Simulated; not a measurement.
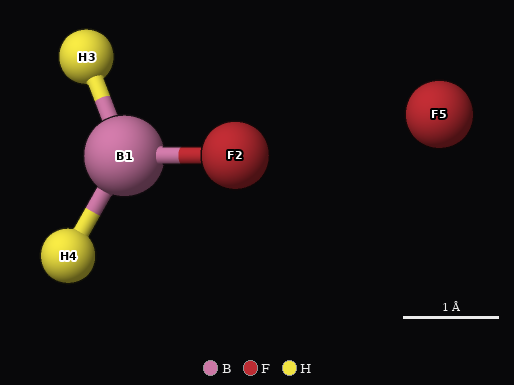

Fig. 1: The structure as given in the input (ball-and-stick view, seen at a tilt; atoms are numbered from 1 in the order of the input). Bond lengths as drawn: B–F 1.32 Å and B–H 1.21 Å.

## Molecular dynamics of BH₂F₂ (part 1 of 3)

System: BH₂F₂, multiplicity 2.
Method: UKS PBE0/def2-SVP.

It belongs to a series of runs on one base structure; here: dynamics from the highest image of the converged band. Figures and captions count atoms from 1; the log counts them from 0 in places.

**Input file**
```yaml
crystal:
  periodic: [false, false, false]
  atoms:
    - { symbol: B, position_ang: [-0.021051, -0.003669, -0.124232] }
    - { symbol: F, position_ang: [-0.115463, -0.05224, 1.189929] }
    - { symbol: H, position_ang: [1.085355, 0.007159, -0.610183] }
    - { symbol: H, position_ang: [-1.051028, 0.025558, -0.755915] }
    - { symbol: F, position_ang: [0.102188, 0.023191, 3.690399] }
magnetization:
  spin_polarized: true
  initial_magnetization: 1
basis:
  gaussian: { orbitals: def2-SVP }
hamiltonian:
  xc: pbe0
md:
  timestep: 0.5
  n_steps: 189
  ensemble: nve
  temperature: 300.0
  initial_velocities: maxwell_boltzmann
  seed: 10574
```

Machine: 1 thread of AMD EPYC (Zen 3), 32 GiB of memory available, shared host.

Run as:
```bash
dft run input.yaml --threads 1 --pin off --max-ram 2048MiB --backend cpu --events-out ev --progress --plain --runs-dir out
```

**Log**
```
Engine: dft, x86_64-unknown-linux-gnu
Functional definition: PBE0
  parameter a = 0.25
  parameter kappa = 0.804
  parameter beta = 0.06672455060314922
  exchange = (1 - a)*pbe_x(kappa = kappa, mu = beta*pi^2/3) + a*exact_x
  correlation = pbe_c(beta = beta)
548 factors; integrals over basis functions are off by at most 5.7e-4 eV
mean field evaluation 1: about -6118.2270 eV, gradient 3.6e1 eV
mean field evaluation 2: about -5757.0224 eV, gradient 1.3e2 eV
mean field evaluation 4: about -6127.5021 eV, gradient 2.2e1 eV
mean field evaluation 8: about -6128.9926 eV, gradient 1.7e0 eV
mean field evaluation 16: about -6129.0310 eV, gradient 6.7e-2 eV
mean field evaluation 32: about -6129.0706 eV, gradient 8.0e-6 eV
mean field -6129.07055807 eV, -225.2391885758 hartree, gradient 3.7e-7 eV, S^2 0.751088; 4 other end points of the search recorded, 0 dependent functions left out
the calculation of the forces begins
reference -6129.07057590 eV, -225.2391892310 hartree; 13, 12 occupied and 39, 40 virtual orbitals, 548 factors
md step     0: t =     0.00 fs  T =   300.0 K  F+E_penalty+E_count = -6129.07055807 eV  E_kin = 0.116334 eV  conserved = -6128.95422407 eV  (189 SCF iters)
these checks for a lower state are left out or cut short: starts, cluster_reference, orbital_swaps, neighbouring_geometries, increment
548 factors; integrals over basis functions are off by at most 5.8e-4 eV
mean field evaluation 64: about -6129.0692 eV, gradient 2.0e-6 eV
mean field -6129.06922630 eV, -225.2391396342 hartree, gradient 7.8e-8 eV, S^2 0.751088; 0 other end points of the search recorded, 0 dependent functions left out
the calculation of the forces begins
reference -6129.06924414 eV, -225.2391402899 hartree; 13, 12 occupied and 39, 40 virtual orbitals, 548 factors
md step     1: t =     0.50 fs  T =   296.6 K  F+E_penalty+E_count = -6129.06922630 eV  E_kin = 0.115017 eV  conserved = -6128.95420933 eV  (105 SCF iters)
[... from here on the SCF iterations and repeated set-up lines of each step are left out, up to the last step ...]
md step     2: t =     1.00 fs  T =   287.4 K  F+E_penalty+E_count = -6129.06562204 eV  E_kin = 0.111447 eV  conserved = -6128.95417480 eV  (104 SCF iters)
md step     3: t =     1.50 fs  T =   273.7 K  F+E_penalty+E_count = -6129.06028108 eV  E_kin = 0.106153 eV  conserved = -6128.95412792 eV  (112 SCF iters)
md step     4: t =     2.00 fs  T =   257.5 K  F+E_penalty+E_count = -6129.05393809 eV  E_kin = 0.099861 eV  conserved = -6128.95407754 eV  (104 SCF iters)
md step     5: t =     2.50 fs  T =   240.7 K  F+E_penalty+E_count = -6129.04738641 eV  E_kin = 0.093354 eV  conserved = -6128.95403210 eV  (113 SCF iters)
md step     6: t =     3.00 fs  T =   225.2 K  F+E_penalty+E_count = -6129.04134255 eV  E_kin = 0.087344 eV  conserved = -6128.95399865 eV  (95 SCF iters)
md step     7: t =     3.50 fs  T =   212.4 K  F+E_penalty+E_count = -6129.03633588 eV  E_kin = 0.082355 eV  conserved = -6128.95398135 eV  (94 SCF iters)
md step     8: t =     4.00 fs  T =   202.8 K  F+E_penalty+E_count = -6129.03264006 eV  E_kin = 0.078659 eV  conserved = -6128.95398149 eV  (109 SCF iters)
md step     9: t =     4.50 fs  T =   196.6 K  F+E_penalty+E_count = -6129.03025281 eV  E_kin = 0.076255 eV  conserved = -6128.95399733 eV  (94 SCF iters)
md step    10: t =     5.00 fs  T =   193.2 K  F+E_penalty+E_count = -6129.02892540 eV  E_kin = 0.074901 eV  conserved = -6128.95402395 eV  (101 SCF iters)
md step    11: t =     5.50 fs  T =   191.3 K  F+E_penalty+E_count = -6129.02823936 eV  E_kin = 0.074185 eV  conserved = -6128.95405450 eV  (106 SCF iters)
md step    12: t =     6.00 fs  T =   189.9 K  F+E_penalty+E_count = -6129.02771742 eV  E_kin = 0.073637 eV  conserved = -6128.95408088 eV  (103 SCF iters)
md step    13: t =     6.50 fs  T =   187.9 K  F+E_penalty+E_count = -6129.02695232 eV  E_kin = 0.072857 eV  conserved = -6128.95409538 eV  (99 SCF iters)
md step    14: t =     7.00 fs  T =   184.7 K  F+E_penalty+E_count = -6129.02572730 eV  E_kin = 0.071635 eV  conserved = -6128.95409261 eV  (98 SCF iters)
md step    15: t =     7.50 fs  T =   180.6 K  F+E_penalty+E_count = -6129.02409880 eV  E_kin = 0.070027 eV  conserved = -6128.95407131 eV  (98 SCF iters)
md step    16: t =     8.00 fs  T =   176.3 K  F+E_penalty+E_count = -6129.02241308 eV  E_kin = 0.068378 eV  conserved = -6128.95403548 eV  (96 SCF iters)
md step    17: t =     8.50 fs  T =   173.4 K  F+E_penalty+E_count = -6129.02124073 eV  E_kin = 0.067247 eV  conserved = -6128.95399411 eV  (95 SCF iters)
md step    18: t =     9.00 fs  T =   173.5 K  F+E_penalty+E_count = -6129.02123432 eV  E_kin = 0.067275 eV  conserved = -6128.95395917 eV  (91 SCF iters)
md step    19: t =     9.50 fs  T =   177.9 K  F+E_penalty+E_count = -6129.02294105 eV  E_kin = 0.068999 eV  conserved = -6128.95394223 eV  (94 SCF iters)
md step    20: t =    10.00 fs  T =   187.4 K  F+E_penalty+E_count = -6129.02662370 eV  E_kin = 0.072673 eV  conserved = -6128.95395065 eV  (103 SCF iters)
md step    21: t =    10.50 fs  T =   201.6 K  F+E_penalty+E_count = -6129.03214737 eV  E_kin = 0.078162 eV  conserved = -6128.95398494 eV  (105 SCF iters)
md step    22: t =    11.00 fs  T =   219.0 K  F+E_penalty+E_count = -6129.03897220 eV  E_kin = 0.084934 eV  conserved = -6128.95403844 eV  (103 SCF iters)
md step    23: t =    11.50 fs  T =   237.7 K  F+E_penalty+E_count = -6129.04625742 eV  E_kin = 0.092158 eV  conserved = -6128.95409933 eV  (102 SCF iters)
md step    24: t =    12.00 fs  T =   255.0 K  F+E_penalty+E_count = -6129.05304498 eV  E_kin = 0.098891 eV  conserved = -6128.95415434 eV  (102 SCF iters)
md step    25: t =    12.50 fs  T =   268.9 K  F+E_penalty+E_count = -6129.05846703 eV  E_kin = 0.104275 eV  conserved = -6128.95419244 eV  (102 SCF iters)
md step    26: t =    13.00 fs  T =   277.8 K  F+E_penalty+E_count = -6129.06191984 eV  E_kin = 0.107712 eV  conserved = -6128.95420740 eV  (102 SCF iters)
md step    27: t =    13.50 fs  T =   281.0 K  F+E_penalty+E_count = -6129.06316371 eV  E_kin = 0.108965 eV  conserved = -6128.95419860 eV  (104 SCF iters)
md step    28: t =    14.00 fs  T =   278.9 K  F+E_penalty+E_count = -6129.06233512 eV  E_kin = 0.108165 eV  conserved = -6128.95417031 eV  (104 SCF iters)
md step    29: t =    14.50 fs  T =   272.7 K  F+E_penalty+E_count = -6129.05988138 eV  E_kin = 0.105751 eV  conserved = -6128.95413001 eV  (104 SCF iters)
md step    30: t =    15.00 fs  T =   264.0 K  F+E_penalty+E_count = -6129.05644311 eV  E_kin = 0.102357 eV  conserved = -6128.95408647 eV  (100 SCF iters)
md step    31: t =    15.50 fs  T =   254.4 K  F+E_penalty+E_count = -6129.05271481 eV  E_kin = 0.098667 eV  conserved = -6128.95404802 eV  (103 SCF iters)
md step    32: t =    16.00 fs  T =   245.7 K  F+E_penalty+E_count = -6129.04931119 eV  E_kin = 0.095290 eV  conserved = -6128.95402129 eV  (102 SCF iters)
md step    33: t =    16.50 fs  T =   238.9 K  F+E_penalty+E_count = -6129.04666055 eV  E_kin = 0.092650 eV  conserved = -6128.95401032 eV  (103 SCF iters)
md step    34: t =    17.00 fs  T =   234.5 K  F+E_penalty+E_count = -6129.04493974 eV  E_kin = 0.090924 eV  conserved = -6128.95401611 eV  (102 SCF iters)
md step    35: t =    17.50 fs  T =   232.1 K  F+E_penalty+E_count = -6129.04405867 eV  E_kin = 0.090022 eV  conserved = -6128.95403644 eV  (102 SCF iters)
md step    36: t =    18.00 fs  T =   231.1 K  F+E_penalty+E_count = -6129.04369661 eV  E_kin = 0.089630 eV  conserved = -6128.95406613 eV  (113 SCF iters)
md step    37: t =    18.50 fs  T =   230.3 K  F+E_penalty+E_count = -6129.04338644 eV  E_kin = 0.089289 eV  conserved = -6128.95409768 eV  (100 SCF iters)
md step    38: t =    19.00 fs  T =   228.3 K  F+E_penalty+E_count = -6129.04263496 eV  E_kin = 0.088512 eV  conserved = -6128.95412249 eV  (103 SCF iters)
md step    39: t =    19.50 fs  T =   224.2 K  F+E_penalty+E_count = -6129.04105917 eV  E_kin = 0.086926 eV  conserved = -6128.95413271 eV  (100 SCF iters)
md step    40: t =    20.00 fs  T =   217.6 K  F+E_penalty+E_count = -6129.03850917 eV  E_kin = 0.084386 eV  conserved = -6128.95412333 eV  (103 SCF iters)
md step    41: t =    20.50 fs  T =   209.0 K  F+E_penalty+E_count = -6129.03514439 eV  E_kin = 0.081050 eV  conserved = -6128.95409419 eV  (101 SCF iters)
md step    42: t =    21.00 fs  T =   199.6 K  F+E_penalty+E_count = -6129.03143324 eV  E_kin = 0.077382 eV  conserved = -6128.95405083 eV  (96 SCF iters)
md step    43: t =    21.50 fs  T =   191.0 K  F+E_penalty+E_count = -6129.02806272 eV  E_kin = 0.074059 eV  conserved = -6128.95400397 eV  (97 SCF iters)
md step    44: t =    22.00 fs  T =   185.2 K  F+E_penalty+E_count = -6129.02577022 eV  E_kin = 0.071804 eV  conserved = -6128.95396665 eV  (95 SCF iters)
md step    45: t =    22.50 fs  T =   183.6 K  F+E_penalty+E_count = -6129.02514015 eV  E_kin = 0.071190 eV  conserved = -6128.95395029 eV  (94 SCF iters)
md step    46: t =    23.00 fs  T =   186.9 K  F+E_penalty+E_count = -6129.02642708 eV  E_kin = 0.072466 eV  conserved = -6128.95396077 eV  (93 SCF iters)
md step    47: t =    23.50 fs  T =   194.6 K  F+E_penalty+E_count = -6129.02946495 eV  E_kin = 0.075469 eV  conserved = -6128.95399625 eV  (88 SCF iters)
md step    48: t =    24.00 fs  T =   205.4 K  F+E_penalty+E_count = -6129.03369509 eV  E_kin = 0.079647 eV  conserved = -6128.95404780 eV  (91 SCF iters)
md step    49: t =    24.50 fs  T =   217.1 K  F+E_penalty+E_count = -6129.03830469 eV  E_kin = 0.084202 eV  conserved = -6128.95410231 eV  (90 SCF iters)
md step    50: t =    25.00 fs  T =   227.7 K  F+E_penalty+E_count = -6129.04242995 eV  E_kin = 0.088283 eV  conserved = -6128.95414671 eV  (89 SCF iters)
md step    51: t =    25.50 fs  T =   235.2 K  F+E_penalty+E_count = -6129.04536092 eV  E_kin = 0.091189 eV  conserved = -6128.95417153 eV  (91 SCF iters)
md step    52: t =    26.00 fs  T =   238.6 K  F+E_penalty+E_count = -6129.04669182 eV  E_kin = 0.092519 eV  conserved = -6128.95417288 eV  (90 SCF iters)
md step    53: t =    26.50 fs  T =   237.8 K  F+E_penalty+E_count = -6129.04638513 eV  E_kin = 0.092233 eV  conserved = -6128.95415250 eV  (90 SCF iters)
md step    54: t =    27.00 fs  T =   233.7 K  F+E_penalty+E_count = -6129.04474669 eV  E_kin = 0.090630 eV  conserved = -6128.95411678 eV  (92 SCF iters)
md step    55: t =    27.50 fs  T =   227.6 K  F+E_penalty+E_count = -6129.04232997 eV  E_kin = 0.088256 eV  conserved = -6128.95407421 eV  (90 SCF iters)
md step    56: t =    28.00 fs  T =   221.2 K  F+E_penalty+E_count = -6129.03980162 eV  E_kin = 0.085768 eV  conserved = -6128.95403377 eV  (90 SCF iters)
md step    57: t =    28.50 fs  T =   216.1 K  F+E_penalty+E_count = -6129.03779824 eV  E_kin = 0.083795 eV  conserved = -6128.95400329 eV  (91 SCF iters)
md step    58: t =    29.00 fs  T =   213.6 K  F+E_penalty+E_count = -6129.03680113 eV  E_kin = 0.082813 eV  conserved = -6128.95398827 eV  (88 SCF iters)
md step    59: t =    29.50 fs  T =   214.2 K  F+E_penalty+E_count = -6129.03704744 eV  E_kin = 0.083056 eV  conserved = -6128.95399127 eV  (89 SCF iters)
md step    60: t =    30.00 fs  T =   217.8 K  F+E_penalty+E_count = -6129.03848865 eV  E_kin = 0.084477 eV  conserved = -6128.95401161 eV  (89 SCF iters)
md step    61: t =    30.50 fs  T =   223.7 K  F+E_penalty+E_count = -6129.04080148 eV  E_kin = 0.086756 eV  conserved = -6128.95404542 eV  (115 SCF iters)
md step    62: t =    31.00 fs  T =   230.4 K  F+E_penalty+E_count = -6129.04344994 eV  E_kin = 0.089364 eV  conserved = -6128.95408615 eV  (90 SCF iters)
md step    63: t =    31.50 fs  T =   236.4 K  F+E_penalty+E_count = -6129.04579134 eV  E_kin = 0.091666 eV  conserved = -6128.95412541 eV  (110 SCF iters)
md step    64: t =    32.00 fs  T =   240.0 K  F+E_penalty+E_count = -6129.04721114 eV  E_kin = 0.093057 eV  conserved = -6128.95415403 eV  (56 SCF iters)
md step    65: t =    32.50 fs  T =   240.1 K  F+E_penalty+E_count = -6129.04726473 eV  E_kin = 0.093100 eV  conserved = -6128.95416461 eV  (54 SCF iters)
md step    66: t =    33.00 fs  T =   236.3 K  F+E_penalty+E_count = -6129.04579400 eV  E_kin = 0.091641 eV  conserved = -6128.95415314 eV  (72 SCF iters)
md step    67: t =    33.50 fs  T =   229.2 K  F+E_penalty+E_count = -6129.04298742 eV  E_kin = 0.088867 eV  conserved = -6128.95412089 eV  (88 SCF iters)
md step    68: t =    34.00 fs  T =   219.9 K  F+E_penalty+E_count = -6129.03935751 eV  E_kin = 0.085283 eV  conserved = -6128.95407488 eV  (87 SCF iters)
md step    69: t =    34.50 fs  T =   210.4 K  F+E_penalty+E_count = -6129.03562893 eV  E_kin = 0.081602 eV  conserved = -6128.95402664 eV  (87 SCF iters)
md step    70: t =    35.00 fs  T =   202.6 K  F+E_penalty+E_count = -6129.03255782 eV  E_kin = 0.078569 eV  conserved = -6128.95398915 eV  (89 SCF iters)
md step    71: t =    35.50 fs  T =   197.9 K  F+E_penalty+E_count = -6129.03073030 eV  E_kin = 0.076758 eV  conserved = -6128.95397277 eV  (93 SCF iters)
md step    72: t =    36.00 fs  T =   197.1 K  F+E_penalty+E_count = -6129.03040199 eV  E_kin = 0.076420 eV  conserved = -6128.95398180 eV  (101 SCF iters)
md step    73: t =    36.50 fs  T =   199.6 K  F+E_penalty+E_count = -6129.03143142 eV  E_kin = 0.077418 eV  conserved = -6128.95401304 eV  (91 SCF iters)
md step    74: t =    37.00 fs  T =   204.4 K  F+E_penalty+E_count = -6129.03332924 eV  E_kin = 0.079272 eV  conserved = -6128.95405696 eV  (87 SCF iters)
md step    75: t =    37.50 fs  T =   209.7 K  F+E_penalty+E_count = -6129.03540531 eV  E_kin = 0.081304 eV  conserved = -6128.95410100 eV  (109 SCF iters)
md step    76: t =    38.00 fs  T =   213.6 K  F+E_penalty+E_count = -6129.03696355 eV  E_kin = 0.082830 eV  conserved = -6128.95413351 eV  (104 SCF iters)
md step    77: t =    38.50 fs  T =   214.9 K  F+E_penalty+E_count = -6129.03748458 eV  E_kin = 0.083338 eV  conserved = -6128.95414686 eV  (106 SCF iters)
md step    78: t =    39.00 fs  T =   213.0 K  F+E_penalty+E_count = -6129.03674737 eV  E_kin = 0.082609 eV  conserved = -6128.95413886 eV  (94 SCF iters)
md step    79: t =    39.50 fs  T =   208.2 K  F+E_penalty+E_count = -6129.03486661 eV  E_kin = 0.080754 eV  conserved = -6128.95411249 eV  (94 SCF iters)
md step    80: t =    40.00 fs  T =   201.6 K  F+E_penalty+E_count = -6129.03224874 eV  E_kin = 0.078174 eV  conserved = -6128.95407444 eV  (105 SCF iters)
md step    81: t =    40.50 fs  T =   194.6 K  F+E_penalty+E_count = -6129.02948805 eV  E_kin = 0.075455 eV  conserved = -6128.95403322 eV  (94 SCF iters)
md step    82: t =    41.00 fs  T =   188.9 K  F+E_penalty+E_count = -6129.02723283 eV  E_kin = 0.073236 eV  conserved = -6128.95399726 eV  (90 SCF iters)
md step    83: t =    41.50 fs  T =   185.9 K  F+E_penalty+E_count = -6129.02605068 eV  E_kin = 0.072077 eV  conserved = -6128.95397355 eV  (91 SCF iters)
md step    84: t =    42.00 fs  T =   186.6 K  F+E_penalty+E_count = -6129.02631659 eV  E_kin = 0.072350 eV  conserved = -6128.95396659 eV  (88 SCF iters)
md step    85: t =    42.50 fs  T =   191.2 K  F+E_penalty+E_count = -6129.02814030 eV  E_kin = 0.074162 eV  conserved = -6128.95397786 eV  (88 SCF iters)
```

Time and hardware: the PBE0/def2-SVP dynamics run behind this (5 atoms in its input) took 11 min (wall time) on one thread of AMD EPYC 7R43 (Zen 3). The machine was shared, and the program was a development build.
